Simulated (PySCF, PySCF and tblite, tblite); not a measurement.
# C₇H₆N₂O: conformers and averaged spectra

Which conformers does C₇H₆N₂O (`C/C(C=C=CC#N)=N\C=O`) populate, and what do their averaged NMR parameters look like?

Programs: PySCF 2.14.0 with density-fitted response routines of our own, and tblite 0.8.0. All values are computed, except where a source is named. Atoms count from 0 throughout.

### 1 The molecule as given

16 atoms, charge 0, multiplicity 1; geometry from: MMFF94s geometry.

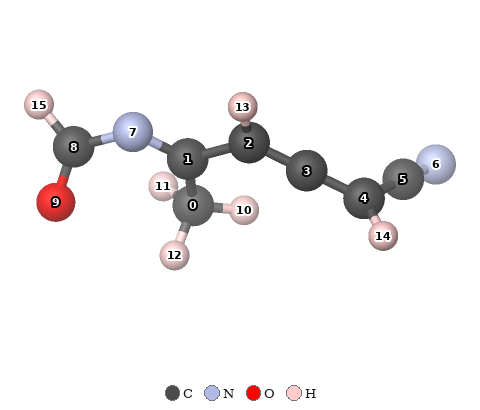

The starting geometry (carbon dark grey, nitrogen light blue, oxygen red, hydrogen pink), atoms numbered.

### 2 GFN2-xTB relaxation, conformer 1

The job: settings as JSON, then the geometry in Å.

```
{"job": {"xc": "GFN2-xTB", "basis": "xTB", "kind": "relax"}, "charge": 0, "multiplicity": 1}
C     -0.134000    -0.249600     1.401300
C     -0.817000    -0.406200     0.041100
C     -0.154300     0.173100    -1.151500
C      0.889100     0.945000    -1.120100
C      1.936900     1.703900    -1.080300
C      3.209600     1.132700    -0.867600
N      4.264500     0.677800    -0.684000
N     -1.931100    -1.030900    -0.146300
C     -2.628500    -1.548200     0.915300
O     -2.789500    -1.007600     2.009300
H      0.908200     0.023000     1.309000
H     -0.184100    -1.191700     1.959200
H     -0.660400     0.537500     1.978000
H     -0.653700    -0.018200    -2.103900
H      1.854200     2.783800    -1.230300
H     -3.117500    -2.515500     0.720700
```

Started as:

```
$ OMP_NUM_THREADS=1 python ens_run.py task.json out
```

One launch serves the whole session.

The program printed:

```text
step      E/eV     max force
  0    -756.93584    2.199
  1    -756.85743    7.131
  2    -757.02096    1.470
  3    -757.03224    1.969
  4    -757.07064    0.459
  5    -757.09024    0.542
  6    -757.10587    0.624
  7    -757.11431    0.549
  8    -757.12089    0.218
  9    -757.12697    0.296
 10    -757.13250    0.356
 11    -757.13862    0.247
 12    -757.14639    0.208
 13    -757.15425    0.247
 14    -757.16149    0.226
 15    -757.16812    0.229
 16    -757.17442    0.218
 17    -757.18030    0.230
 18    -757.18608    0.227
 19    -757.19189    0.192
 20    -757.19774    0.226
 21    -757.20384    0.196
 22    -757.20980    0.235
 23    -757.21505    0.184
 24    -757.21897    0.371
 25    -757.22122    0.311
 26    -757.22557    0.156
 27    -757.22887    0.214
 28    -757.23166    0.184
 29    -757.23480    0.144
 30    -757.23838    0.134
 31    -757.24197    0.140
 32    -757.24420    0.243
 33    -757.24615    0.309
 34    -757.24830    0.121
 35    -757.25078    0.173
 36    -757.25236    0.210
 37    -757.25443    0.181
 38    -757.25623    0.109
 39    -757.25755    0.068
 40    -757.25820    0.061
 41    -757.25862    0.049
 42    -757.25903    0.072
 43    -757.25943    0.061
 44    -757.25984    0.058
 45    -757.26027    0.062
 46    -757.26070    0.049
 47    -757.26117    0.048
 48    -757.26161    0.046
 49    -757.26211    0.054
 50    -757.26276    0.066
 51    -757.26360    0.089
 52    -757.26440    0.086
 53    -757.26501    0.087
 54    -757.26544    0.053
 55    -757.26582    0.051
 56    -757.26614    0.042
 57    -757.26641    0.036
 58    -757.26641    0.036
 59    -757.26652    0.031
 60    -757.26666    0.183
 61    -757.26681    0.086
 62    -757.26688    0.069
 63    -757.26695    0.037
 64    -757.26710    0.049
 65    -757.26728    0.096
 66    -757.26746    0.069
 67    -757.26761    0.037
 68    -757.26774    0.045
 69    -757.26790    0.058
 70    -757.26810    0.052
 71    -757.26834    0.033
 72    -757.26854    0.034
 73    -757.26875    0.044
 74    -757.26895    0.040
 75    -757.26920    0.043
 76    -757.26949    0.051
 77    -757.26980    0.056
 78    -757.27006    0.046
 79    -757.27028    0.034
 80    -757.27045    0.031
 81    -757.27059    0.037
 82    -757.27071    0.036
 83    -757.27083    0.030
 84    -757.27100    0.037
 85    -757.27121    0.040
 86    -757.27144    0.044
 87    -757.27168    0.050
 88    -757.27193    0.043
 89    -757.27218    0.042
 90    -757.27241    0.036
 91    -757.27263    0.036
 92    -757.27286    0.036
 93    -757.27315    0.045
 94    -757.27351    0.046
 95    -757.27392    0.053
 96    -757.27435    0.059
 97    -757.27485    0.059
 98    -757.27546    0.079
 99    -757.27615    0.077
100    -757.27553    0.199
101    -757.27706    0.056
102    -757.27733    0.039
103    -757.27797    0.047
104    -757.27824    0.048
105    -757.27879    0.044
106    -757.27909    0.042
107    -757.27944    0.041
108    -757.27971    0.035
109    -757.27990    0.040
110    -757.28009    0.042
111    -757.28032    0.048
112    -757.28101    0.055
113    -757.28137    0.049
114    -757.28177    0.042
115    -757.28204    0.061
116    -757.28229    0.045
117    -757.28272    0.043
118    -757.28295    0.030
119    -757.28315    0.035
120    -757.28330    0.040
121    -757.28351    0.036
122    -757.28372    0.040
123    -757.28389    0.034
124    -757.28398    0.062
125    -757.28408    0.034
126    -757.28419    0.031
127    -757.28444    0.055
128    -757.28458    0.060
129    -757.28472    0.039
130    -757.28487    0.025
131    -757.28497    0.035
132    -757.28512    0.038
133    -757.28525    0.024
134    -757.28534    0.026
135    -757.28543    0.026
136    -757.28554    0.036
137    -757.28563    0.044
138    -757.28571    0.020
139    -757.28576    0.016
140    -757.28579    0.014
141    -757.28582    0.014
142    -757.28586    0.014
143    -757.28589    0.015
144    -757.28594    0.018
145    -757.28601    0.020
146    -757.28609    0.022
147    -757.28618    0.023
148    -757.28628    0.030
149    -757.28641    0.030
150    -757.28657    0.029
151    -757.28668    0.021
152    -757.28673    0.016
153    -757.28675    0.013
154    -757.28676    0.022
155    -757.28679    0.015
156    -757.28681    0.009
157    -757.28682    0.008
158    -757.28684    0.009
159    -757.28685    0.012
160    -757.28688    0.015
161    -757.28690    0.014
162    -757.28693    0.011
163    -757.28695    0.010
164    -757.28697    0.011
165    -757.28700    0.011
166    -757.28703    0.013
167    -757.28705    0.010
168    -757.28707    0.011
169    -757.28709    0.009
170    -757.28710    0.008
171    -757.28712    0.007
172    -757.28713    0.009
173    -757.28715    0.011
174    -757.28717    0.012
175    -757.28718    0.011
176    -757.28719    0.009
177    -757.28721    0.010
178    -757.28725    0.012
179    -757.28730    0.015
180    -757.28735    0.014
181    -757.28738    0.014
182    -757.28741    0.011
183    -757.28743    0.008
184    -757.28744    0.005
185    -757.28745    0.005
186    -757.28745    0.010
187    -757.28745    0.021
188    -757.28746    0.005
189    -757.28746    0.012
190    -757.28747    0.017
191    -757.28748    0.015
192    -757.28749    0.010
193    -757.28750    0.011
194    -757.28751    0.018
195    -757.28754    0.024
196    -757.28757    0.022
197    -757.28761    0.018
198    -757.28764    0.018
199    -757.28767    0.014
200    -757.28768    0.008
201    -757.28769    0.010
202    -757.28770    0.011
203    -757.28771    0.009
204    -757.28772    0.007
205    -757.28773    0.007
206    -757.28774    0.005
207    -757.28774    0.004
208    -757.28775    0.004
209    -757.28775    0.004
```

It took 1.3 s on 1 thread of Arm Neoverse V1, shared host.

Relaxing gained 0.352 eV and moved the atoms by 0.49 Å on average (rms).

GFN2-xTB relaxation, conformer 2:

The job: settings as JSON, then the geometry in Å.

```
{"job": {"xc": "GFN2-xTB", "basis": "xTB", "kind": "relax"}, "charge": 0, "multiplicity": 1}
C     -1.013400    -0.378800    -0.670300
C     -0.515300     0.710600     0.252300
C      0.964400     0.816600     0.509400
C      1.837600    -0.002600     0.027500
C      2.742600    -0.825600    -0.412200
C      2.495900    -2.220000    -0.405600
N      2.313400    -3.360700    -0.404400
N     -1.255000     1.573500     0.890500
C     -2.620500     1.497200     0.776700
O     -3.306200     0.479100     0.718600
H     -0.236800    -0.777600    -1.312300
H     -1.795400     0.027800    -1.330000
H     -1.443900    -1.194700    -0.068100
H      1.266800     1.626400     1.160800
H      3.681700    -0.450100    -0.807300
H     -3.123400     2.488000     0.794600
```

The program printed:

```text
step      E/eV     max force
  0    -756.42683    2.210
  1    -756.51326    2.977
  2    -756.56877    2.744
  3    -756.63341    1.842
  4    -756.69936    0.734
  5    -756.77806    1.049
  6    -756.81812    1.216
  7    -756.85253    0.433
  8    -756.88276    0.555
  9    -756.90890    0.507
 10    -756.93837    0.431
 11    -756.96737    0.519
 12    -756.99146    0.639
 13    -757.01451    0.586
 14    -757.03553    0.434
 15    -757.05780    0.419
 16    -757.07468    0.413
 17    -757.08671    0.321
 18    -757.09859    0.329
 19    -757.11179    0.536
 20    -757.12526    0.341
 21    -757.13363    0.335
 22    -757.13925    0.195
 23    -757.14452    0.203
 24    -757.15413    0.229
 25    -757.15936    0.191
 26    -757.16545    0.203
 27    -757.17314    0.277
 28    -757.18417    0.373
 29    -757.19539    0.346
 30    -757.20340    0.223
 31    -757.20822    0.181
 32    -757.21245    0.310
 33    -757.21677    0.372
 34    -757.22069    0.473
 35    -757.22531    0.248
 36    -757.23104    0.161
 37    -757.23451    0.226
 38    -757.23802    0.180
 39    -757.24030    0.211
 40    -757.24207    0.165
 41    -757.24358    0.098
 42    -757.24462    0.207
 43    -757.24558    0.160
 44    -757.24646    0.068
 45    -757.24768    0.066
 46    -757.24852    0.104
 47    -757.24927    0.071
 48    -757.24977    0.099
 49    -757.25030    0.063
 50    -757.25106    0.102
 51    -757.25212    0.111
 52    -757.25333    0.116
 53    -757.25449    0.089
 54    -757.25584    0.086
 55    -757.25719    0.090
 56    -757.25839    0.100
 57    -757.25944    0.105
 58    -757.26045    0.087
 59    -757.26126    0.061
 60    -757.26174    0.046
 61    -757.26203    0.040
 62    -757.26203    0.040
 63    -757.26216    0.057
 64    -757.26249    0.103
 65    -757.26264    0.081
 66    -757.26280    0.067
 67    -757.26309    0.052
 68    -757.26346    0.126
 69    -757.26368    0.062
 70    -757.26386    0.036
 71    -757.26411    0.047
 72    -757.26423    0.049
 73    -757.26437    0.033
 74    -757.26451    0.027
 75    -757.26459    0.039
 76    -757.26472    0.034
 77    -757.26485    0.031
 78    -757.26503    0.033
 79    -757.26525    0.039
 80    -757.26549    0.042
 81    -757.26573    0.041
 82    -757.26598    0.038
 83    -757.26623    0.044
 84    -757.26645    0.052
 85    -757.26661    0.034
 86    -757.26672    0.027
 87    -757.26680    0.026
 88    -757.26688    0.026
 89    -757.26695    0.023
 90    -757.26704    0.029
 91    -757.26715    0.038
 92    -757.26728    0.035
 93    -757.26743    0.033
 94    -757.26762    0.037
 95    -757.26790    0.054
 96    -757.26833    0.076
 97    -757.26891    0.072
 98    -757.26951    0.051
 99    -757.26997    0.050
100    -757.27024    0.080
101    -757.27054    0.079
102    -757.27097    0.045
103    -757.27147    0.028
104    -757.27176    0.034
105    -757.27192    0.032
106    -757.27208    0.035
107    -757.27229    0.028
108    -757.27243    0.041
109    -757.27256    0.044
110    -757.27271    0.033
111    -757.27284    0.024
112    -757.27292    0.029
113    -757.27301    0.035
114    -757.27309    0.030
115    -757.27330    0.033
116    -757.27346    0.042
117    -757.27369    0.047
118    -757.27392    0.045
119    -757.27424    0.035
120    -757.27436    0.084
121    -757.27474    0.064
122    -757.27501    0.047
123    -757.27535    0.040
124    -757.27560    0.051
125    -757.27595    0.056
126    -757.27618    0.091
127    -757.27621    0.148
128    -757.27635    0.024
129    -757.27639    0.028
130    -757.27643    0.039
131    -757.27647    0.023
132    -757.27649    0.026
133    -757.27652    0.027
134    -757.27655    0.022
135    -757.27660    0.018
136    -757.27662    0.012
137    -757.27664    0.012
138    -757.27666    0.010
139    -757.27669    0.016
140    -757.27673    0.017
141    -757.27678    0.020
142    -757.27683    0.019
143    -757.27688    0.019
144    -757.27697    0.025
145    -757.27706    0.030
146    -757.27714    0.023
147    -757.27718    0.015
148    -757.27722    0.012
149    -757.27724    0.009
150    -757.27726    0.008
151    -757.27728    0.009
152    -757.27729    0.008
153    -757.27729    0.008
154    -757.27730    0.008
155    -757.27731    0.006
156    -757.27731    0.006
157    -757.27732    0.008
158    -757.27733    0.010
159    -757.27735    0.012
160    -757.27736    0.009
161    -757.27737    0.009
162    -757.27739    0.009
163    -757.27740    0.012
164    -757.27742    0.013
165    -757.27743    0.009
166    -757.27744    0.006
167    -757.27744    0.005
168    -757.27745    0.006
169    -757.27745    0.006
170    -757.27745    0.005
171    -757.27745    0.005
172    -757.27746    0.007
173    -757.27747    0.008
174    -757.27748    0.007
175    -757.27748    0.006
176    -757.27749    0.004
```

It took 1.1 s on 1 thread of Arm Neoverse V1, shared host.

Relaxing gained 0.851 eV and moved the atoms by 0.59 Å on average (rms).

### 3 GFN2-xTB relaxation, conformer 3

The job: settings as JSON, then the geometry in Å.

```
{"job": {"xc": "GFN2-xTB", "basis": "xTB", "kind": "relax"}, "charge": 0, "multiplicity": 1}
C     -1.776200    -0.427500    -1.311800
C     -0.730600    -0.114300    -0.281800
C      0.673600     0.035400    -0.792100
C      1.664600     0.295800    -0.011200
C      2.648000     0.538600     0.814900
C      3.976500     0.405400     0.345300
N      5.076800     0.301600    -0.024600
N     -0.939000     0.010900     1.008700
C     -2.213300    -0.094500     1.502300
O     -3.254700     0.270900     0.953100
H     -2.390000    -1.282100    -0.994500
H     -1.337300    -0.679500    -2.273300
H     -2.428700     0.452700    -1.443100
H      0.824400    -0.041200    -1.867200
H      2.464400     0.851800     1.832400
H     -2.266300    -0.514700     2.531300
```

The program printed:

```text
step      E/eV     max force
  0    -755.57871    2.793
  1    -755.64112    5.367
  2    -755.75436    3.062
  3    -755.83670    1.922
  4    -755.93402    0.855
  5    -756.09710    1.781
  6    -756.20209    2.198
  7    -756.29151    0.798
  8    -756.37540    0.974
  9    -756.45639    0.863
 10    -756.51071    0.653
 11    -756.55737    0.556
 12    -756.60313    0.768
 13    -756.64556    0.872
 14    -756.68952    0.705
 15    -756.73136    0.613
 16    -756.76936    0.815
 17    -756.79990    0.553
 18    -756.82031    0.914
 19    -756.83913    0.532
 20    -756.85746    0.512
 21    -756.88274    0.404
 22    -756.89345    0.880
 23    -756.91299    0.478
 24    -756.94084    0.808
 25    -756.95540    0.473
 26    -756.97230    0.402
 27    -756.99966    0.447
 28    -757.02422    0.471
 29    -757.03891    0.295
 30    -757.05119    0.840
 31    -757.06473    0.406
 32    -757.08369    0.408
 33    -757.09950    0.368
 34    -757.11137    0.350
 35    -757.12074    0.244
 36    -757.12993    0.286
 37    -757.13783    0.307
 38    -757.14489    0.283
 39    -757.15068    0.249
 40    -757.15780    0.346
 41    -757.16371    0.398
 42    -757.17121    0.416
 43    -757.17628    0.181
 44    -757.17986    0.204
 45    -757.18245    0.138
 46    -757.18493    0.160
 47    -757.18694    0.139
 48    -757.18839    0.117
 49    -757.18992    0.120
 50    -757.19183    0.165
 51    -757.19427    0.164
 52    -757.19624    0.133
 53    -757.19731    0.073
 54    -757.19792    0.058
 55    -757.19849    0.063
 56    -757.19918    0.100
 57    -757.19994    0.113
 58    -757.20098    0.119
 59    -757.20267    0.132
 60    -757.20520    0.148
 61    -757.20792    0.110
 62    -757.21022    0.113
 63    -757.21218    0.142
 64    -757.21410    0.224
 65    -757.21626    0.139
 66    -757.21835    0.086
 67    -757.21931    0.089
 68    -757.22014    0.099
 69    -757.22138    0.117
 70    -757.22212    0.158
 71    -757.22251    0.093
 72    -757.22287    0.080
 73    -757.22334    0.063
 74    -757.22413    0.077
 75    -757.22493    0.078
 76    -757.22565    0.063
 77    -757.22610    0.065
 78    -757.22654    0.064
 79    -757.22715    0.056
 80    -757.22769    0.055
 81    -757.22809    0.042
 82    -757.22838    0.048
 83    -757.22867    0.074
 84    -757.22895    0.077
 85    -757.22922    0.064
 86    -757.22948    0.047
 87    -757.22975    0.035
 88    -757.22975    0.035
 89    -757.22985    0.058
 90    -757.23010    0.073
 91    -757.23020    0.090
 92    -757.23032    0.034
 93    -757.23041    0.033
 94    -757.23051    0.061
 95    -757.23064    0.052
 96    -757.23086    0.038
 97    -757.23101    0.051
 98    -757.23124    0.062
 99    -757.23154    0.048
100    -757.23184    0.045
101    -757.23224    0.069
102    -757.23287    0.108
103    -757.23367    0.113
104    -757.23448    0.073
105    -757.23512    0.063
106    -757.23557    0.057
107    -757.23598    0.048
108    -757.23634    0.042
109    -757.23663    0.044
110    -757.23689    0.045
111    -757.23712    0.044
112    -757.23735    0.039
113    -757.23760    0.045
114    -757.23787    0.045
115    -757.23812    0.042
116    -757.23839    0.044
117    -757.23865    0.040
118    -757.23895    0.045
119    -757.23930    0.056
120    -757.23964    0.049
121    -757.23996    0.048
122    -757.24028    0.050
123    -757.24063    0.070
124    -757.24097    0.061
125    -757.24128    0.036
126    -757.24148    0.037
127    -757.24169    0.049
128    -757.24193    0.058
129    -757.24215    0.046
130    -757.24233    0.038
131    -757.24250    0.037
132    -757.24269    0.044
133    -757.24287    0.044
134    -757.24304    0.035
135    -757.24322    0.040
136    -757.24349    0.047
137    -757.24381    0.058
138    -757.24426    0.055
139    -757.24461    0.056
140    -757.24484    0.044
141    -757.24498    0.039
142    -757.24508    0.025
143    -757.24517    0.021
144    -757.24524    0.020
145    -757.24528    0.021
146    -757.24536    0.023
147    -757.24542    0.024
148    -757.24548    0.024
149    -757.24554    0.019
150    -757.24560    0.023
151    -757.24566    0.022
152    -757.24569    0.020
153    -757.24570    0.042
154    -757.24572    0.013
155    -757.24574    0.022
156    -757.24576    0.029
157    -757.24579    0.024
158    -757.24582    0.016
159    -757.24584    0.020
160    -757.24589    0.026
161    -757.24592    0.027
162    -757.24595    0.011
163    -757.24596    0.010
164    -757.24599    0.015
165    -757.24601    0.013
166    -757.24603    0.012
167    -757.24606    0.011
168    -757.24608    0.014
169    -757.24611    0.014
170    -757.24614    0.011
171    -757.24616    0.010
172    -757.24618    0.009
173    -757.24619    0.008
174    -757.24620    0.008
175    -757.24622    0.008
176    -757.24623    0.010
177    -757.24625    0.011
178    -757.24627    0.011
179    -757.24630    0.014
180    -757.24634    0.017
181    -757.24639    0.020
182    -757.24644    0.020
183    -757.24649    0.013
184    -757.24652    0.010
185    -757.24654    0.008
186    -757.24655    0.006
187    -757.24656    0.005
188    -757.24656    0.006
189    -757.24657    0.006
190    -757.24657    0.005
191    -757.24657    0.006
192    -757.24658    0.005
193    -757.24658    0.007
194    -757.24658    0.006
195    -757.24659    0.005
196    -757.24659    0.004
```

Run time: 1.3 s. Hardware: 1 thread of Arm Neoverse V1, shared host.

The energy fell by 1.668 eV, and the atoms moved 0.85 Å (root mean square).

[end of part 1 of 3]
